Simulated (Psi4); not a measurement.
**Run report: CHF3, energy and gradient calculation**

The run: energy and gradient calculation of CHF3, SMILES FC(F)F. Method and program: r2SCAN/cc-pVDZ, RKS (Psi4 1.11).

The geometry comes from this level: GFN2-xTB.

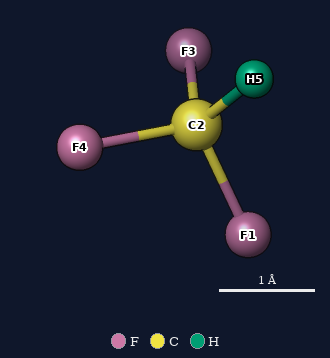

**Figure 1.** The input geometry (ball-and-stick view, seen at a tilt; atoms are numbered from 1 in the order of the input).

The input (run.py)
```python
import psi4

psi4.set_memory('1600 MB')
psi4.set_num_threads(1)
psi4.set_output_file('run.log', False)

mol = psi4.geometry("""
F     -0.667670    -0.332390     1.075060
C      0.018950     0.054610     0.006800
F      1.042420    -0.774930    -0.157420
F     -0.771270    -0.038770    -1.056390
H      0.377570     1.091490     0.131950
symmetry c1
""")

psi4.set_options(dict(basis='cc-pVDZ', scf_type='df', guess='sapgau'))

e = psi4.gradient('r2scan')
print('gradient / Eh bohr^-1')
print(e.np.round(6))
```

Launched with:
```bash
python run.py
```

The program's output
```
:18:17:47,24 INFO     [psi4.driver.task_planner:259] PLANNING Atomic:  keywords={'GUESS': 'SAPGAU', 'SCF_TYPE': 'DF', 'function_kwargs': {}}
:18:17:47,27 INFO     [psi4.driver.driver:644] Compute gradient(): method=r2scan, basis=cc-pvdz, molecule=default, nre=134.27654601931025
 [-0.00474136 -0.01401456 -0.00142785]
 [-0.01293235  0.00976348  0.00210983]
 [ 0.00960699  0.0003224   0.01271325]
 [ 0.00024083  0.00070645  0.00005696]]
v,

    h
    h
    h

    -----------------------------------------------------------------------

    Memory:     1.5 GiB
    Threads:    1
                ecpint, einsums, f̶o̶r̶t̶e̶, gauxc, gcp, g̶d̶m̶a̶, geometric, g̶p̶u̶_̶d̶f̶c̶c̶,
                i̶n̶t̶e̶g̶r̶a̶t̶o̶r̶x̶x̶, i̶p̶i̶, libefp, m̶d̶i̶, m̶p̶2̶d̶, m̶r̶c̶c̶, ooo,
                o̶p̶e̶n̶f̶e̶r̶m̶i̶o̶n̶p̶s̶i̶4̶, pcmsolver, p̶s̶i̶4̶f̶o̶c̶k̶c̶i̶, p̶s̶i̶x̶a̶s̶,
                p̶y̶e̶i̶n̶s̶u̶m̶s̶, r̶e̶s̶p̶, s̶i̶m̶i̶n̶t̶, s̶n̶s̶m̶p̶2̶,
                v̶2̶r̶d̶m̶_̶c̶a̶s̶s̶c̶f̶

gradient() will perform analytic gradient computation.

   => Loading Basis Set <=

    Name: CC-PVDZ
    Role: ORBITAL
    Keyword: BASIS

         ---------------------------------------------------------
                                   SCF
                              RKS Reference
                        1 Threads,   1525 MiB Core
         ---------------------------------------------------------

  ==> Geometry <==

    Molecular point group: c1
    Full point group: C1

    Geometry (in Angstrom), charge = 0, multiplicity = 1:

       Center              X                  Y                   Z               Mass
    ------------   -----------------  -----------------  -----------------  -----------------
         F           -0.568741112529    -0.046423411930     1.109650585143    18.998403162730
         C            0.117878887471     0.340576588070     0.041390585143    12.000000000000
         F            1.141348887471    -0.488963411930    -0.122829414857    18.998403162730
         F           -0.672341112529     0.247196588070    -1.021799414857    18.998403162730
         H            0.476498887471     1.377456588070     0.166540585143     1.007825032230

  Running in c1 symmetry.

  Rotational constants: A =      0.34820  B =      0.34814  C =      0.19125 [cm^-1]
  Rotational constants: A =  10438.85332  B =  10437.01953  C =   5733.48372 [MHz]
  Nuclear repulsion =  134.276546019310217

  Charge       = 0
  Multiplicity = 1
  Electrons    = 34
  Nalpha       = 17
  Nbeta        = 17

  ==> Algorithm <==

  SCF Algorithm Type is DF.
  DIIS enabled.
  MOM disabled.
  Fractional occupation disabled.
  Guess Type is SAPGAU.
  Energy threshold   = 1.00e-08
  Density threshold  = 1.00e-08
  Integral threshold = 1.00e-12

  ==> Primary Basis <==

  Basis Set: CC-PVDZ
    Blend: CC-PVDZ
    Number of shells: 27
    Number of basis functions: 61
    Number of Cartesian functions: 65
    Spherical Harmonics?: true
    Max angular momentum: 2

  ==> DFT Potential <==

   => LibXC <=

    Version 7.1.2

   => Composite Functional: R2SCAN <=

    r2SCAN Meta-GGA XC Functional  (0.1021/acs.jpclett.0c02405)

    Deriv               =              1
    GGA                 =           TRUE
    Meta                =           TRUE

    Exchange Hybrid     =          FALSE
    MP2 Hybrid          =          FALSE

   => Exchange Functionals <=

    1.0000   XC_MGGA_X_R2SCAN

   => Correlation Functionals <=

    1.0000   XC_MGGA_C_R2SCAN

   => LibXC Density Thresholds  <==

    XC_MGGA_C_R2SCAN:  1.00E-15
    XC_MGGA_X_R2SCAN:  1.00E-11

   => Molecular Quadrature <=

    Radial Scheme          =       TREUTLER
    Pruning Scheme         =           NONE
    Nuclear Scheme         =       TREUTLER

    Blocking Scheme        =         OCTREE
    BS radius alpha        =              1
    Pruning alpha          =              1
    Radial Points          =             75
    Spherical Points       =            302
    Total Points           =         108933
    Total Blocks           =            871
    Max Points             =            256
    Max Functions          =             61
    Weights Tolerance      =       1.00E-15

   => Loading Basis Set <=

    Name: (CC-PVDZ AUX)
    Role: JKFIT
    Keyword: DF_BASIS_SCF

   => Loading Basis Set <=

    Name: SAP_HELFEM_LARGE
    Role: ORBITAL
    Keyword: SAPGAU_BASIS

  ==> Integral Setup <==

  DFHelper Memory: AOs need 0.010 GiB; user supplied 0.675 GiB.
  SCF_SUBTYPE=INCORE selected. In-core MEM_DF algorithm will be used.
  Using in-core AOs.

  ==> MemDFJK: Density-Fitted J/K Matrices <==

    J tasked:                   Yes
    K tasked:                    No
    wK tasked:                   No
    Memory [MiB]:               691
    Algorithm:                 Core
    Schwarz Cutoff:           1E-12
    Mask sparsity (%):       0.0000
    Fitting Condition:        1E-10

   => Auxiliary Basis Set <=

  Basis Set: (CC-PVDZ AUX)
    Blend: CC-PVDZ-JKFIT
    Number of shells: 105
    Number of basis functions: 303
    Number of Cartesian functions: 349
    Spherical Harmonics?: true
    Max angular momentum: 3

  Cached 100.0% of DFT collocation blocks in 0.442 [GiB].

  Minimum eigenvalue in the overlap matrix is 1.8115637208E-02.
  Reciprocal condition number of the overlap matrix is 4.7241255950E-03.
    Using symmetric orthogonalization.

  ==> Pre-Iterations <==

   -------------------------------------------------------
    Irrep   Nso     Nmo     Nalpha   Nbeta   Ndocc  Nsocc
   -------------------------------------------------------
     A         61      61      17      17      17       0
   -------------------------------------------------------
    Total      61      61      17      17      17       0
   -------------------------------------------------------

  ==> Iterations <==

                           Total Energy        Delta E     RMS |[F,P]|

   @DF-RKS iter   1:  -337.91932694684908   -3.37919e+02   1.10116e-02 DIIS/ADIIS
   @DF-RKS iter   2:  -337.95363968637810   -3.43127e-02   9.93728e-03 DIIS/ADIIS
   @DF-RKS iter   3:  -338.10854129798901   -1.54902e-01   1.38625e-03 DIIS/ADIIS
   @DF-RKS iter   4:  -338.11047819011446   -1.93689e-03   4.96460e-04 DIIS/ADIIS
   @DF-RKS iter   5:  -338.11077705564145   -2.98866e-04   2.04613e-05 DIIS
   @DF-RKS iter   6:  -338.11077765590261   -6.00261e-07   3.56544e-06 DIIS
   @DF-RKS iter   7:  -338.11077767116711   -1.52645e-08   7.46774e-07 DIIS
   @DF-RKS iter   8:  -338.11077767136766   -2.00544e-10   6.81737e-07 DIIS
   @DF-RKS iter   9:  -338.11077767192023   -5.52575e-10   5.78124e-08 DIIS
   @DF-RKS iter  10:  -338.11077767192495   -4.71800e-12   4.01396e-09 DIIS
  Energy and wave function converged.

  ==> Post-Iterations <==

   Electrons on quadrature grid:
      Ntotal   =   33.9999994684 ; deviation = -5.316e-07

    Orbital Energies [Eh]
    ---------------------

    Doubly Occupied:

       1A    -24.533555     2A    -24.533512     3A    -24.533366
       4A    -10.284881     5A     -1.280978     6A     -1.190563
       7A     -1.190382     8A     -0.675917     9A     -0.562242
      10A     -0.550194    11A     -0.550130    12A     -0.420688
      13A     -0.420673    14A     -0.384012    15A     -0.383925
      16A     -0.361207    17A     -0.347977

    Virtual:

      18A      0.087672    19A      0.138599    20A      0.138770
      21A      0.194021    22A      0.434981    23A      0.435070
      24A      0.437360    25A      0.553761    26A      0.748046
      27A      0.958587    28A      0.958643    29A      1.048515
      30A      1.048657    31A      1.130870    32A      1.214883
      33A      1.214949    34A      1.314872    35A      1.329572
      36A      1.329612    37A      1.347077    38A      1.655969
      39A      1.679450    40A      1.679665    41A      1.747486
      42A      1.747765    43A      2.200068    44A      2.200279
      45A      2.299557    46A      2.599752    47A      3.481966
      48A      3.514671    49A      3.514742    50A      3.520569
      51A      3.526534    52A      3.526566    53A      3.536127
      54A      3.662614    55A      3.662766    56A      3.873191
      57A      4.034135    58A      4.034225    59A      4.048893
      60A      4.118860    61A      4.118979

    Final Occupation by Irrep:
              A
    DOCC [    17 ]
    NA   [    17 ]
    NB   [    17 ]

  @DF-RKS Final Energy:  -338.11077767192495

   => Energetics <=

    Nuclear Repulsion Energy =            134.2765460193102172
    One-Electron Energy =                -736.3952951254685786
    Two-Electron Energy =                 301.1193191927519024
    DFT Exchange-Correlation Energy =     -37.1113477585185052
    Empirical Dispersion Energy =           0.0000000000000000
    VV10 Nonlocal Energy =                  0.0000000000000000
    Total Energy =                       -338.1107776719249500

Computation Completed

Properties will be evaluated at   0.000000,   0.000000,   0.000000 [a0]

Properties computed using the SCF density matrix

 Multipole Moments:

 ------------------------------------------------------------------------------------
     Multipole            Electronic (a.u.)      Nuclear  (a.u.)        Total (a.u.)
 ------------------------------------------------------------------------------------

 L = 1.  Multiply by 2.5417464519 to convert [e a0] to [Debye]
 Dipole X            :         -0.3587292            0.5407870            0.1820578
 Dipole Y            :         -1.0379447            1.5631890            0.5252443
 Dipole Z            :         -0.1246990            0.1891236            0.0644246
 Magnitude           :                                                    0.5596223

 ------------------------------------------------------------------------------------

	total time  =          4 seconds =       0.07 minutes

         ------------------------------------------------------------
                                   SCF GRAD
         ------------------------------------------------------------

  ==> Geometry <==

    Molecular point group: c1
    Full point group: C1

    Geometry (in Angstrom), charge = 0, multiplicity = 1:

       Center              X                  Y                   Z               Mass
    ------------   -----------------  -----------------  -----------------  -----------------
         F           -0.568741112529    -0.046423411930     1.109650585143    18.998403162730
         C            0.117878887471     0.340576588070     0.041390585143    12.000000000000
         F            1.141348887471    -0.488963411930    -0.122829414857    18.998403162730
         F           -0.672341112529     0.247196588070    -1.021799414857    18.998403162730
         H            0.476498887471     1.377456588070     0.166540585143     1.007825032230

  Nuclear repulsion =  134.276546019310217

  ==> Basis Set <==

  Basis Set: CC-PVDZ
    Blend: CC-PVDZ
    Number of shells: 27
    Number of basis functions: 61
    Number of Cartesian functions: 65
    Spherical Harmonics?: true
    Max angular momentum: 2

  ==> DFJKGrad: Density-Fitted SCF Gradients <==

    Gradient:                    1
    J tasked:                  Yes
    K tasked:                   No
    wK tasked:                  No
    Integrals threads:           1
    Memory [MiB]:             1144
    Schwarz Cutoff:          1E-12
    Fitting Condition:       1E-10

   => Auxiliary Basis Set <=

  Basis Set: (CC-PVDZ AUX)
    Blend: CC-PVDZ-JKFIT
    Number of shells: 105
    Number of basis functions: 303
    Number of Cartesian functions: 349
    Spherical Harmonics?: true
    Max angular momentum: 3

  ==> DFT Potential <==

   => LibXC <=

    Version 7.1.2

   => Composite Functional: R2SCAN <=

    r2SCAN Meta-GGA XC Functional  (0.1021/acs.jpclett.0c02405)

    Deriv               =              1
    GGA                 =           TRUE
    Meta                =           TRUE

    Exchange Hybrid     =          FALSE
    MP2 Hybrid          =          FALSE

   => Exchange Functionals <=

    1.0000   XC_MGGA_X_R2SCAN

   => Correlation Functionals <=

    1.0000   XC_MGGA_C_R2SCAN

   => LibXC Density Thresholds  <==

    XC_MGGA_C_R2SCAN:  1.00E-15
    XC_MGGA_X_R2SCAN:  1.00E-11

   => Molecular Quadrature <=

    Radial Scheme          =       TREUTLER
    Pruning Scheme         =           NONE
    Nuclear Scheme         =       TREUTLER

    Blocking Scheme        =         OCTREE
    BS radius alpha        =              1
    Pruning alpha          =              1
    Radial Points          =             75
    Spherical Points       =            302
    Total Points           =         108933
    Total Blocks           =            871
    Max Points             =            256
    Max Functions          =             61
    Weights Tolerance      =       1.00E-15

  -Total Gradient:
     Atom            X                  Y                   Z
    ------   -----------------  -----------------  -----------------
       1        0.008485871757     0.004136925429    -0.013190140826
       2       -0.004741364014    -0.014014559679    -0.001427848264
       3       -0.012932346020     0.009763482919     0.002109834253
       4        0.009606993625     0.000322399775     0.012713254446
       5        0.000240829455     0.000706454544     0.000056961776

	total time  =          1 seconds =       0.02 minutes
```

Standard output
```
gradient / Eh bohr^-1
[[ 8.4860e-03  4.1370e-03 -1.3190e-02]
 [-4.7410e-03 -1.4015e-02 -1.4280e-03]
 [-1.2932e-02  9.7630e-03  2.1100e-03]
 [ 9.6070e-03  3.2200e-04  1.2713e-02]
 [ 2.4100e-04  7.0600e-04  5.7000e-05]]
```

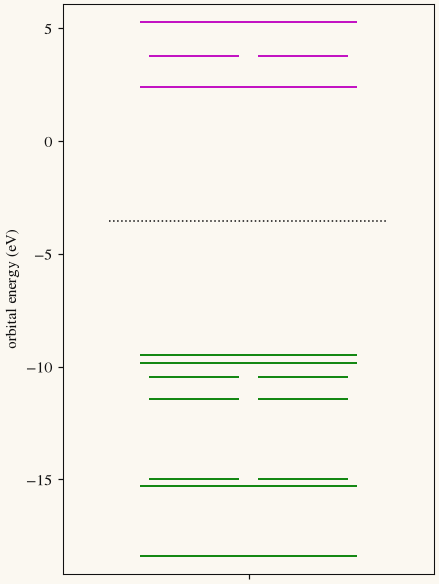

**Figure 2.** Orbital energies near the frontier; the dotted line parts filled from empty levels, and levels within 0.02 eV of each other stand side by side. Highest filled −9.47 eV, lowest empty 2.39 eV, 11.86 eV apart.

Results in brief

- outcome: converged
- total energy: −338.110778 hartree
- basis functions: 61
- largest force: 0.840 eV/Å
- HOMO: −9.47 eV
- LUMO: 2.39 eV
- dipole moment: 1.42 D
- hardware: 1 thread of Intel Xeon (Granite Rapids), 128 GiB of memory available, shared host
- wall time: 6.9 s
- peak memory: 0.66 GiB
